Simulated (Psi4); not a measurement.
# H4N2 (hydrazine): BHLYP/cc-pVTZ

Aim: the energy change on altering one bond length of H4N2 (hydrazine) at BHLYP/cc-pVTZ, from 2 runs. 

The results are computed with Psi4 1.11.

## (1) The system as given

H4N2: 6 atoms, total charge 0, spin state singlet. SMILES: `NN`. The shape is that of a PBE0-D4/def2-TZVP optimisation.

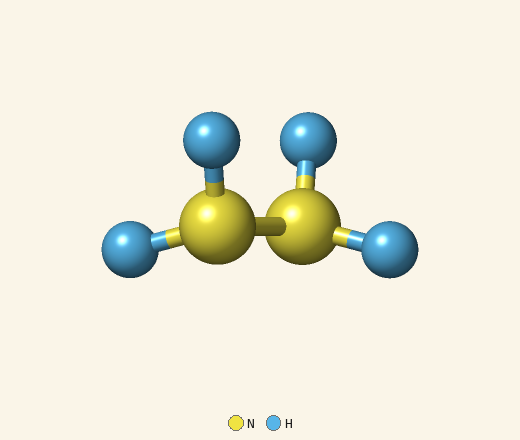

The structure, seen from a chosen angle (nitrogen yellow, hydrogen blue).

## (2) A single-point energy at BHLYP/cc-pVTZ

job.json

```json
{
 "schema_name": "qcschema_input",
 "schema_version": 1,
 "molecule": {
  "schema_name": "qcschema_molecule",
  "schema_version": 2,
  "symbols": ["N", "N", "H", "H", "H", "H"],
  "geometry": [-0.255302, -1.32602082, 0.37019735, 0.8452745, 1.10322211, 0.16988638, -2.03372326, -1.39386199, -0.34109557, 0.82902285, -2.55528767, -0.60981462, 0.19634254, 2.08758045, -1.34113863, 0.41857434, 2.08417894, 1.75196509],
  "molecular_charge": 0,
  "molecular_multiplicity": 1,
  "fix_symmetry": "c1",
  "fix_com": true,
  "fix_orientation": true
 },
 "driver": "energy",
 "model": {
  "method": "bhhlyp",
  "basis": "cc-pVTZ"
 },
 "keywords": {
  "puream": true,
  "e_convergence": 1e-09,
  "d_convergence": 1e-08,
  "scf_type": "pk",
  "dft_radial_points": 99,
  "dft_spherical_points": 590,
  "scf_properties": ["LOWDIN_CHARGES", "QUADRUPOLE", "DIPOLE"]
 }
}
```

Launch:

```console
psi4 --qcschema job.json -n 1 --memory 1600MB
```

stdout, cut to the lines that bear on the results:

```text
[...]
  Running in c1 symmetry.
[...]
  Nuclear repulsion =   41.833711011108598
[...]
  Multiplicity = 1
[...]
  Nalpha       = 9
  Nbeta        = 9
[...]
   @RKS iter   1:  -111.67113524040309   -3.12122e-01   5.43000e-03 ADIIS/DIIS
[...]
   @RKS iter   9:  -111.84171853854382   -4.55742e-11   7.67705e-09 DIIS
[...]
  @RKS Final Energy:  -111.84171853854382
   => Energetics <=
    Nuclear Repulsion Energy =             41.8337110111085977
    One-Electron Energy =                -234.0149347381372991
    Two-Electron Energy =                  88.2865440419717942
    DFT Exchange-Correlation Energy =      -7.9470388534868981
    Empirical Dispersion Energy =           0.0000000000000000
    VV10 Nonlocal Energy =                  0.0000000000000000
    Total Energy =                       -111.8417185385438160
[...]
 Multipole Moments:
 ------------------------------------------------------------------------------------
     Multipole            Electronic (a.u.)      Nuclear  (a.u.)        Total (a.u.)
 ------------------------------------------------------------------------------------
 L = 1.  Multiply by 2.5417464519 to convert [e a0] to [Debye]
 Dipole X            :         -4.0777005            3.5400240           -0.5376766
 Dipole Y            :          1.5399997           -1.3369812            0.2030184
 Dipole Z            :         -3.7327702            3.2405024           -0.4922678
 Magnitude           :                                                    0.7567299
 L = 2.  Multiply by 1.3450342976 to convert [e a0^2] to [Debye ang]
 Quadrupole XX       :        -20.9787978           10.4947407          -10.4840571
 Quadrupole XY       :        -11.5884661           10.8960313           -0.6924348
[...]
```

The result, in JSON:

```text
{
 "driver": "energy",
 "model": {
  "method": "bhhlyp",
  "basis": "cc-pVTZ"
 },
 "success": true,
 "return_result": -111.84171853854382,
 "properties": {
  "calcinfo_nbasis": 116,
  "calcinfo_nmo": 116,
  "calcinfo_nalpha": 9,
  "calcinfo_nbeta": 9,
  "calcinfo_natom": 6,
  "nuclear_repulsion_energy": 41.8337110111086,
  "return_energy": -111.84171853854382,
  "scf_one_electron_energy": -234.0149347381373,
  "scf_two_electron_energy": 88.2865440419718,
  "scf_xc_energy": -7.947038853486898,
  "scf_dipole_moment": [-0.5376765629801277, 0.20301841144514077, -0.4922677971064928],
  "scf_total_energy": -111.84171853854382,
  "scf_iterations": 9
 }
}
```

Run time: 24 s. Hardware: 1 thread of AMD EPYC 7R43 (Zen 3), shared host; peak memory 0.69 GiB.

## (3) The distorted shape

job.py

```python
import psi4

psi4.set_memory('1600 MB')
psi4.set_num_threads(1)
psi4.set_output_file('run.log', False)

geom = psi4.geometry("""
N     -0.58059945    -0.95724077     0.66420094
N      0.51997704     1.47200216     0.46388997
H     -2.35902071    -1.02508194    -0.04709198
H      0.82902285    -2.55528767    -0.60981462
H     -0.12895491     2.45636050    -1.04713504
H      0.09327688     2.45295900     2.04596868
units au
symmetry c1
no_reorient
no_com
""")

psi4.set_options({
    'puream': True,
    'e_convergence': 1e-09,
    'd_convergence': 1e-08,
    'scf_type': 'pk',
    'dft_radial_points': 99,
    'dft_spherical_points': 590,
})

E = psi4.energy("bhhlyp/cc-pVTZ", molecule=geom)
print(f'bhhlyp/cc-pVTZ energy: {E:.10f} Eh')
for k, v in sorted(psi4.core.scalar_variables().items()):
    print(f'{k:45s} {v:18.10f}')
```

Launch:

```console
python job.py
```

run.log, cut to the lines that bear on the results:

```text
[...]
  Running in c1 symmetry.
[...]
   @RKS iter   1:  -111.61145680553869   -3.86279e-01   5.46697e-03 DIIS/ADIIS
[...]
   @RKS iter  11:  -111.79594560671435   -5.82645e-12   2.75168e-09 DIIS
[...]
    Orbital Energies [Eh]
    ---------------------
    Doubly Occupied:
       1A    -14.824070     2A    -14.801554     3A     -1.064270
       4A     -0.828690     5A     -0.576068     6A     -0.550980
       7A     -0.479549     8A     -0.317882     9A     -0.308999
[...]
  @RKS Final Energy:  -111.79594560671435
   => Energetics <=
    Nuclear Repulsion Energy =             40.7160957376329122
    One-Electron Energy =                -231.8402564935598207
    Two-Electron Energy =                  87.2213527401621178
    DFT Exchange-Correlation Energy =      -7.8931375909495598
    Empirical Dispersion Energy =           0.0000000000000000
    VV10 Nonlocal Energy =                  0.0000000000000000
    Total Energy =                       -111.7959456067143549
[...]
 Multipole Moments:
 ------------------------------------------------------------------------------------
     Multipole            Electronic (a.u.)      Nuclear  (a.u.)        Total (a.u.)
 ------------------------------------------------------------------------------------
 L = 1.  Multiply by 2.5417464519 to convert [e a0] to [Debye]
 Dipole X            :          1.4540008           -1.9900328           -0.5360320
 Dipole Y            :         -4.6712175            4.9322796            0.2610622
 Dipole Z            :         -8.7159945            8.2385634           -0.4774311
 Magnitude           :                                                    0.7638221
[...]
```

On the terminal:

```text
bhhlyp/cc-pVTZ energy: -111.7959456067 Eh
CURRENT ENERGY                                   -111.7959456067
CURRENT REFERENCE ENERGY                         -111.7959456067
DD SOLVATION ENERGY                                 0.0000000000
DFT FUNCTIONAL TOTAL ENERGY                      -111.7959456067
DFT TOTAL ENERGY                                 -111.7959456067
DFT VV10 ENERGY                                     0.0000000000
DFT XC ENERGY                                      -7.8931375909
GRID ELECTRONS ALPHA                                9.0000000306
GRID ELECTRONS BETA                                 9.0000000306
GRID ELECTRONS TOTAL                               18.0000000613
NUCLEAR REPULSION ENERGY                           40.7160957376
ONE-ELECTRON ENERGY                              -231.8402564936
PCM POLARIZATION ENERGY                             0.0000000000
PE ENERGY                                           0.0000000000
SCF ITERATION ENERGY                             -111.7959456067
SCF ITERATIONS                                     11.0000000000
SCF TOTAL ENERGY                                 -111.7959456067
TWO-ELECTRON ENERGY                                87.2213527402
XC GRID RADIAL POINTS                              99.0000000000
XC GRID SPHERICAL POINTS                          590.0000000000
XC GRID TOTAL POINTS                           336358.0000000000
```

Wall time 27 s (1 thread of AMD EPYC 7R43 (Zen 3), shared host); peak memory 0.69 GiB.

## (4) Outcome

At BHLYP/cc-pVTZ:

| quantity | value |
| --- | --- |
| first shape: total energy | -111.84172 Eh |
| first shape: dipole moment | 1.92 D |
| first shape: HOMO energy | -8.56 eV |
| first shape: LUMO energy | 1.81 eV |
| first shape: HOMO–LUMO gap | 10.36 eV |
| distorted shape: total energy | -111.79595 Eh |
| distorted shape: dipole moment | 1.94 D |
| distorted shape: HOMO energy | -8.41 eV |
| distorted shape: LUMO energy | 1.30 eV |
| distorted shape: HOMO–LUMO gap | 9.71 eV |
| energy change with the N1–H4 bond stretched from 1.011 to 1.314 Å | 1.246 eV |

With the N1–H4 bond stretched from 1.011 to 1.314 Å the energy rises by 1.25 eV (29 kcal/mol). The first shape isn't relaxed at this level, so the change isn't measured from a minimum.
